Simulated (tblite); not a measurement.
# Run report: C$_{6}$H$_{9}$GaO$_{2}$, geometry relaxation (part 1 of 4)

The run: geometry relaxation of C$_{6}$H$_{9}$GaO$_{2}$. Method and program: GFN2-xTB geometry optimisation, gas phase (tblite 0.8.0).

It belongs to a series of runs on one base structure; here: H on Ga replaced by allyl.

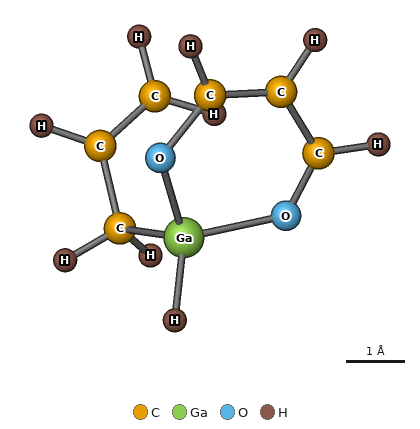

Fig. 1: The structure as given in the input (ball-and-stick view, seen at a tilt). Sticks mark near contacts. Bond lengths as drawn: C–C 1.34 to 1.49 Å, C–Ga 2.01 Å, C–H 1.08 to 1.11 Å, C–O 1.27 to 1.39 Å, Ga–H 1.60 Å and Ga–O 1.84 to 1.85 Å.

## The input
```
{"job": {"kind": "relax", "xc": "GFN2-xTB", "basis": "xTB"}, "charge": 0, "multiplicity": 1}
C      1.251400     1.076900     1.398000
C      1.050600     1.803800     0.279000
C      1.313300     1.220200    -1.070800
Ga    -0.080800    -0.142500    -1.558200
O     -1.672600     0.276300    -0.739400
C     -2.119100    -0.431600     0.370100
C     -1.513700    -1.535300     0.840300
C     -0.315900    -2.193900     0.251700
O      0.341500    -1.747900    -0.734200
H      1.568300     0.045500     1.350500
H      1.062200     1.524300     2.370100
H      0.737900     2.832000     0.376900
H      1.242300     2.034900    -1.821200
H      2.320000     0.767300    -1.122100
H     -0.244000    -0.306500    -3.140600
H     -3.000600    -0.067900     0.894200
H     -1.947600    -2.009800     1.718200
H     -0.002100    -3.139300     0.685800
```

The first line tells a small driver script what to run in tblite; the rest is the geometry in Å.

Hardware: 1 CPU thread, shared host.

Run as:
```bash
OMP_NUM_THREADS=1 python <driver script> task.json out
```

## The program's output
```
step      E/eV     max force
  0    -727.22432    4.304
  1    -727.71616    2.061
  2    -727.81615    1.360
  3    -727.87581    0.647
  4    -727.90793    0.484
  5    -727.92764    0.446
  6    -727.96904    0.413
  7    -727.99157    0.335
  8    -728.00516    0.290
  9    -728.01871    0.292
 10    -728.02804    0.239
 11    -728.03332    0.151
 12    -728.03661    0.131
 13    -728.03984    0.128
 14    -728.04243    0.147
 15    -728.04409    0.077
 16    -728.04545    0.106
 17    -728.04704    0.123
 18    -728.04873    0.115
 19    -728.05019    0.100
 20    -728.05142    0.092
 21    -728.05279    0.108
 22    -728.05448    0.132
 23    -728.05607    0.121
 24    -728.05724    0.076
 25    -728.05828    0.078
 26    -728.05953    0.099
 27    -728.06094    0.106
 28    -728.06228    0.079
 29    -728.06352    0.065
 30    -728.06484    0.112
 31    -728.06645    0.127
 32    -728.06806    0.094
 33    -728.06928    0.071
 34    -728.07020    0.080
 35    -728.07108    0.089
 36    -728.07197    0.081
 37    -728.07283    0.091
 38    -728.07360    0.083
 39    -728.07437    0.074
 40    -728.07518    0.075
 41    -728.07596    0.082
 42    -728.07661    0.082
 43    -728.07715    0.056
 44    -728.07766    0.064
 45    -728.07816    0.053
 46    -728.07863    0.063
 47    -728.07903    0.049
 48    -728.07943    0.054
 49    -728.07983    0.049
 50    -728.08028    0.075
 51    -728.08056    0.067
 52    -728.08087    0.038
 53    -728.08108    0.036
 54    -728.08129    0.040
 55    -728.08158    0.057
 56    -728.08201    0.061
 57    -728.08253    0.065
 58    -728.08299    0.049
 59    -728.08337    0.045
 60    -728.08374    0.050
 61    -728.08416    0.047
 62    -728.08459    0.048
 63    -728.08495    0.034
 64    -728.08522    0.036
 65    -728.08544    0.037
 66    -728.08562    0.031
 67    -728.08575    0.031
 68    -728.08584    0.024
 69    -728.08591    0.018
 70    -728.08600    0.015
 71    -728.08604    0.016
 72    -728.08610    0.018
 73    -728.08617    0.020
 74    -728.08625    0.022
 75    -728.08631    0.017
 76    -728.08636    0.014
 77    -728.08640    0.013
 78    -728.08643    0.014
 79    -728.08646    0.010
```

## Trajectory as extended XYZ (Å, eV, eV/Å), 45 of the 80 frames kept, from step=0 to step=79
```
18
Properties=species:S:1:pos:R:3:forces:R:3 step=0 energy=-727.22432
C     1.2514    1.0769    1.3980   -0.5270   1.0420  -0.6220
C     1.0506    1.8038    0.2790    0.7050  -1.2410   1.0320
C     1.3133    1.2202   -1.0708    0.1760   0.8110  -0.0460
Ga   -0.0808   -0.1425   -1.5582    0.2950   1.0420  -1.4810
O    -1.6726    0.2763   -0.7394   -1.8280  -2.0260   3.3290
C    -2.1191   -0.4316    0.3701    1.2980   2.2260  -3.1880
C    -1.5137   -1.5353    0.8403    2.0620  -2.1850  -0.0840
C    -0.3159   -2.1939    0.2517   -1.6960   1.8360  -0.0140
O     0.3415   -1.7479   -0.7342   -0.7920  -1.1130   1.2210
H     1.5683    0.0455    1.3505    0.0710   0.0830   0.0610
H     1.0622    1.5243    2.3701    0.1370  -0.2960  -0.1800
H     0.7379    2.8320    0.3769   -0.1080   0.0200  -0.1720
H     1.2423    2.0349   -1.8212    0.3090  -0.3460   0.1680
H     2.3200    0.7673   -1.1221   -0.2740   0.3180   0.0160
H    -0.2440   -0.3065   -3.1406   -0.1520  -0.2960   0.3970
H    -3.0006   -0.0679    0.8942    0.0150   0.2760  -0.3570
H    -1.9476   -2.0098    1.7182    0.2210  -0.0100  -0.2510
H    -0.0021   -3.1393    0.6858    0.0890  -0.1420   0.1690
18
Properties=species:S:1:pos:R:3:forces:R:3 step=2 energy=-727.81615
C     1.2426    1.0845    1.4014   -0.1490   0.1630  -0.4840
C     1.0644    1.7929    0.2865    0.2550  -0.1700   0.5570
C     1.3169    1.2393   -1.0691    0.0520   0.2340   0.0730
Ga   -0.0680   -0.1161   -1.5991    0.4840   0.2850  -0.6640
O    -1.7136    0.2376   -0.6746   -0.1010   0.2950  -0.5020
C    -2.0862   -0.4089    0.3233   -0.1370  -0.8110   1.0830
C    -1.4756   -1.5675    0.8301   -0.5750   0.1340   0.4170
C    -0.3645   -2.1686    0.2728    0.4860  -0.4330  -0.2500
O     0.3286   -1.7653   -0.7208   -0.6720  -0.0850   0.3500
H     1.5689    0.0531    1.3526    0.0450   0.1070   0.0810
H     1.0656    1.5168    2.3656    0.0070  -0.0340   0.2160
H     0.7367    2.8264    0.3716   -0.0270  -0.1280  -0.1250
H     1.2522    2.0293   -1.8178    0.3040   0.1840  -0.0720
H     2.3125    0.7760   -1.1221   -0.1200   0.1570  -0.0180
H    -0.2504   -0.3153   -3.1310   -0.2860  -0.2450   0.0100
H    -2.9951   -0.0614    0.8804    0.4410  -0.0340  -0.4330
H    -1.9404   -2.0109    1.7104    0.2450   0.0130  -0.3200
H    -0.0034   -3.1354    0.6884   -0.2540   0.3670   0.0810
18
Properties=species:S:1:pos:R:3:forces:R:3 step=4 energy=-727.90793
C     1.2367    1.0834    1.4013   -0.0540   0.1670  -0.0800
C     1.0756    1.7952    0.2944    0.0810  -0.0980   0.1830
C     1.3201    1.2536   -1.0643    0.0880   0.1500  -0.0640
Ga   -0.0456   -0.0958   -1.6362    0.0420   0.1330  -0.0330
O    -1.7293    0.2326   -0.6714    0.1680  -0.1200  -0.2020
C    -2.0807   -0.4285    0.3448    0.0010   0.0920  -0.1410
C    -1.4826   -1.5727    0.8403    0.1430  -0.1280  -0.0010
C    -0.3670   -2.1787    0.2758   -0.2190   0.0690   0.0700
O     0.3011   -1.7700   -0.7108   -0.1300   0.1830  -0.3270
H     1.5709    0.0606    1.3564    0.0850  -0.0920   0.0480
H     1.0671    1.5121    2.3711   -0.0160  -0.0360   0.1370
H     0.7356    2.8180    0.3652   -0.0690   0.1100  -0.0210
H     1.2689    2.0379   -1.8199    0.2620   0.2580  -0.0150
H     2.3065    0.7852   -1.1230    0.0760   0.0610  -0.0040
H    -0.2656   -0.3296   -3.1303   -0.2670  -0.2670  -0.2490
H    -2.9762   -0.0611    0.8599   -0.0500   0.0160   0.0610
H    -1.9305   -2.0140    1.7002   -0.1170  -0.2980   0.3630
H    -0.0138   -3.1220    0.6946   -0.0250  -0.2010   0.2740
18
Properties=species:S:1:pos:R:3:forces:R:3 step=5 energy=-727.92764
C     1.2341    1.0856    1.4010    0.0560  -0.1120   0.2620
C     1.0803    1.7949    0.2991   -0.0430   0.1740  -0.1770
C     1.3226    1.2606   -1.0638    0.1050   0.1370  -0.0840
Ga   -0.0381   -0.0872   -1.6479   -0.0520   0.0470   0.0680
O    -1.7312    0.2282   -0.6732    0.2010  -0.1840  -0.1190
C    -2.0792   -0.4315    0.3476    0.1080   0.1110  -0.3260
C    -1.4818   -1.5772    0.8436   -0.0360  -0.0090   0.0720
C    -0.3716   -2.1801    0.2776   -0.0540   0.0220  -0.0330
O     0.2902   -1.7682   -0.7133   -0.1060   0.1510  -0.2920
H     1.5730    0.0612    1.3585    0.0530  -0.0200   0.0410
H     1.0673    1.5099    2.3750   -0.0240  -0.0380   0.0780
H     0.7341    2.8174    0.3629   -0.0480   0.0890   0.0130
H     1.2787    2.0452   -1.8209    0.2440   0.2570   0.0350
H     2.3061    0.7891   -1.1233    0.1210   0.0310  -0.0030
H    -0.2750   -0.3388   -3.1346   -0.2500  -0.2510  -0.2590
H    -2.9714   -0.0608    0.8549   -0.1670   0.0430   0.1640
H    -1.9296   -2.0203    1.7038   -0.1110  -0.2650   0.3410
H    -0.0173   -3.1217    0.7015    0.0030  -0.1830   0.2170
18
Properties=species:S:1:pos:R:3:forces:R:3 step=7 energy=-727.99157
C     1.2297    1.0866    1.4107    0.1590  -0.0920   0.1370
C     1.0927    1.8035    0.3078   -0.1870   0.1440  -0.2270
C     1.3399    1.2942   -1.0681    0.1470   0.0550  -0.0670
Ga   -0.0168   -0.0567   -1.6866   -0.2760  -0.1760   0.0690
O    -1.7233    0.2026   -0.6893    0.2240  -0.2020   0.0370
C    -2.0699   -0.4402    0.3429   -0.0460  -0.0540  -0.1340
C    -1.4885   -1.5914    0.8647   -0.0900   0.0860  -0.0160
C    -0.3836   -2.1872    0.2776   -0.0650   0.0360   0.0320
O     0.2414   -1.7565   -0.7342   -0.0110  -0.1440   0.0280
H     1.5834    0.0638    1.3685    0.0060   0.0680   0.0130
H     1.0658    1.5003    2.3940   -0.0530  -0.0330  -0.0860
H     0.7259    2.8208    0.3568   -0.0100   0.0730   0.1310
H     1.3295    2.0883   -1.8204    0.1640   0.1980   0.1620
H     2.3132    0.8045   -1.1246    0.1730  -0.0270   0.0120
H    -0.3244   -0.3871   -3.1644   -0.1290  -0.1270  -0.0310
H    -2.9632   -0.0573    0.8464   -0.1110   0.0410   0.1260
H    -1.9306   -2.0552    1.7315    0.0070   0.0630  -0.0150
H    -0.0300   -3.1267    0.7352    0.0960   0.0900  -0.1720
18
Properties=species:S:1:pos:R:3:forces:R:3 step=9 energy=-728.01871
C     1.2364    1.0888    1.4130    0.0350   0.1110  -0.1670
C     1.0876    1.8093    0.3058   -0.0290  -0.0670   0.0120
C     1.3564    1.3108   -1.0747    0.0110  -0.0490   0.0180
Ga   -0.0257   -0.0554   -1.6967   -0.0530  -0.0610  -0.0510
O    -1.7034    0.1799   -0.6971    0.0070  -0.0430   0.0460
C    -2.0727   -0.4462    0.3348   -0.1570  -0.1160   0.2170
C    -1.4967   -1.5933    0.8729   -0.0600  -0.0170  -0.0260
C    -0.3924   -2.1875    0.2788   -0.0230   0.0160  -0.0050
O     0.2206   -1.7601   -0.7428    0.0050  -0.1920   0.1320
H     1.5894    0.0670    1.3734    0.0370   0.0490  -0.0270
H     1.0611    1.4947    2.3978   -0.0500  -0.0050  -0.1090
H     0.7210    2.8286    0.3632   -0.0050  -0.0230   0.1020
H     1.3627    2.1210   -1.8098    0.1230   0.1020   0.1340
H     2.3279    0.8094   -1.1241    0.0510   0.0200   0.0340
H    -0.3546   -0.4165   -3.1797   -0.0770  -0.0610   0.1210
H    -2.9662   -0.0536    0.8507    0.0760   0.0140  -0.0980
H    -1.9317   -2.0662    1.7439    0.0310   0.1840  -0.1380
H    -0.0286   -3.1243    0.7390    0.0760   0.1350  -0.1960
18
Properties=species:S:1:pos:R:3:forces:R:3 step=11 energy=-728.03332
C     1.2431    1.0937    1.4080   -0.0300   0.0260  -0.0840
C     1.0823    1.8109    0.3021    0.0560  -0.0420   0.0140
C     1.3663    1.3174   -1.0782   -0.0550  -0.0440   0.0060
Ga   -0.0345   -0.0585   -1.7041    0.1000   0.0400  -0.0130
O    -1.6931    0.1627   -0.6950   -0.0970   0.0700   0.0010
C    -2.0799   -0.4542    0.3371   -0.0450   0.0050   0.1050
C    -1.5044   -1.5948    0.8748    0.0140  -0.0830  -0.0310
C    -0.4000   -2.1870    0.2805    0.0260  -0.0100  -0.0570
O     0.2119   -1.7725   -0.7427    0.0630  -0.0160  -0.0400
H     1.5950    0.0724    1.3741    0.0670   0.0180  -0.0610
H     1.0553    1.4915    2.3926   -0.0440   0.0380  -0.0760
H     0.7180    2.8313    0.3730   -0.0160  -0.0640   0.0260
H     1.3885    2.1445   -1.7949    0.0760   0.0030   0.0790
H     2.3392    0.8131   -1.1215   -0.0390   0.0350   0.0510
H    -0.3760   -0.4366   -3.1806   -0.0680  -0.0450   0.1270
H    -2.9662   -0.0497    0.8490   -0.0010   0.0330  -0.0770
H    -1.9315   -2.0619    1.7445   -0.0580   0.0680   0.0440
H    -0.0227   -3.1161    0.7297    0.0500  -0.0310  -0.0130
18
Properties=species:S:1:pos:R:3:forces:R:3 step=13 energy=-728.03984
C     1.2444    1.0954    1.4024   -0.0030  -0.0990   0.0810
C     1.0832    1.8102    0.2996   -0.0060   0.0400  -0.0560
C     1.3671    1.3178   -1.0792    0.0050   0.0220  -0.0100
Ga   -0.0317   -0.0571   -1.7084    0.0460   0.0220   0.0640
O    -1.6966    0.1592   -0.6915   -0.0340   0.0680  -0.0230
C    -2.0834   -0.4574    0.3424    0.0530   0.0510  -0.0960
C    -1.5077   -1.5997    0.8733    0.0290  -0.0300  -0.0280
C    -0.4012   -2.1885    0.2780    0.0240  -0.0260  -0.0340
O     0.2126   -1.7788   -0.7450    0.0410   0.0820  -0.0840
H     1.6018    0.0765    1.3701    0.0670  -0.0070  -0.0540
H     1.0499    1.4929    2.3849   -0.0350   0.0410  -0.0330
H     0.7156    2.8278    0.3787   -0.0310  -0.0240  -0.0200
H     1.4041    2.1541   -1.7833    0.0310  -0.0110   0.0080
H     2.3411    0.8168   -1.1168   -0.0230  -0.0150   0.0430
H    -0.3894   -0.4479   -3.1716   -0.0630  -0.0410   0.0760
H    -2.9671   -0.0455    0.8435   -0.0810   0.0230   0.0340
H    -1.9348   -2.0552    1.7469   -0.0460  -0.0150   0.0820
H    -0.0168   -3.1141    0.7243    0.0270  -0.0810   0.0490
18
Properties=species:S:1:pos:R:3:forces:R:3 step=14 energy=-728.04243
C     1.2445    1.0946    1.4005    0.0050  -0.0890   0.0760
C     1.0839    1.8099    0.2983   -0.0350   0.0310  -0.0280
C     1.3674    1.3183   -1.0798    0.0420   0.0510  -0.0020
Ga   -0.0288   -0.0557   -1.7088    0.0010   0.0030   0.0730
O    -1.6992    0.1599   -0.6910   -0.0010   0.0440  -0.0080
C    -2.0842   -0.4576    0.3434    0.0610   0.0370  -0.1290
C    -1.5085   -1.6029    0.8721    0.0130   0.0230  -0.0270
C    -0.4006   -2.1899    0.2755    0.0140  -0.0280  -0.0060
O     0.2138   -1.7796   -0.7481    0.0020   0.0810  -0.0330
H     1.6068    0.0779    1.3667    0.0620  -0.0210  -0.0370
H     1.0465    1.4947    2.3807   -0.0280   0.0250  -0.0080
H     0.7137    2.8255    0.3807   -0.0390   0.0000  -0.0340
H     1.4121    2.1581   -1.7778    0.0110  -0.0060  -0.0320
H     2.3412    0.8182   -1.1135   -0.0030  -0.0430   0.0340
H    -0.3973   -0.4541   -3.1654   -0.0550  -0.0340   0.0590
H    -2.9692   -0.0431    0.8414   -0.0570  -0.0070   0.0520
H    -1.9375   -2.0524    1.7501   -0.0020  -0.0190   0.0210
H    -0.0135   -3.1153    0.7233    0.0090  -0.0490   0.0300
18
Properties=species:S:1:pos:R:3:forces:R:3 step=16 energy=-728.04545
C     1.2446    1.0913    1.3996   -0.0020   0.0010  -0.0130
C     1.0831    1.8095    0.2977   -0.0320  -0.0150   0.0320
C     1.3701    1.3213   -1.0802    0.0490   0.0340   0.0200
Ga   -0.0257   -0.0541   -1.7056   -0.0250   0.0020   0.0340
O    -1.7012    0.1634   -0.6921    0.0230   0.0320  -0.0060
C    -2.0840   -0.4566    0.3402   -0.0120  -0.0070  -0.0190
C    -1.5089   -1.6054    0.8696    0.0030   0.0490  -0.0200
C    -0.3992   -2.1924    0.2723   -0.0150   0.0100   0.0260
O     0.2144   -1.7769   -0.7519   -0.0370   0.0220   0.0640
H     1.6159    0.0781    1.3614    0.0440  -0.0110  -0.0030
H     1.0411    1.4975    2.3760   -0.0130  -0.0240   0.0140
H     0.7091    2.8233    0.3813   -0.0470   0.0040  -0.0300
H     1.4220    2.1630   -1.7739    0.0030   0.0020  -0.0610
H     2.3415    0.8173   -1.1080    0.0150  -0.0510   0.0200
H    -0.4093   -0.4631   -3.1554   -0.0390  -0.0200   0.0530
H    -2.9728   -0.0417    0.8410    0.0440  -0.0580   0.0030
H    -1.9400   -2.0499    1.7535    0.0560   0.0100  -0.0900
H    -0.0095   -3.1185    0.7231   -0.0150   0.0230  -0.0250
```

Run time: the GFN2-xTB geometry optimisation behind this (18 atoms in its input) took 0.51 s (wall time) on one thread of Arm Neoverse V2, with a peak memory of 0.18 GiB. The machine was shared with other jobs.
